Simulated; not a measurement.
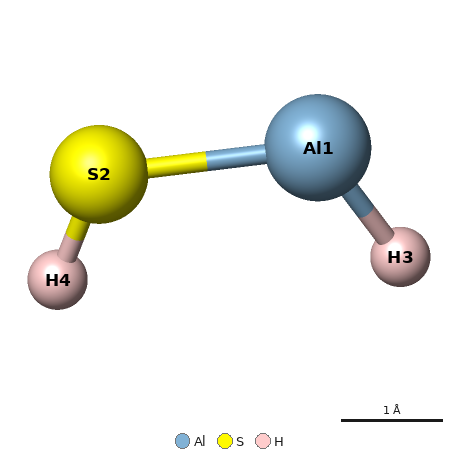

The picture comes from a calculation with the program.

Atoms carry their numbers in the input. The species is neutral and a spin doublet. Geometry: moved along internal coordinates away from the minimum.

Which atoms are bonded, and how long are the bonds?

```csv
bond,length (Å)
Al1–S2,2.199
Al1–H3,1.602
S2–H4,1.308
```

Run time: the PBE-D4/def2-TZVPP run behind this (4 atoms in its input) needed 1.8 s (wall time) on 2 threads (processor not recorded). The program was a development build.
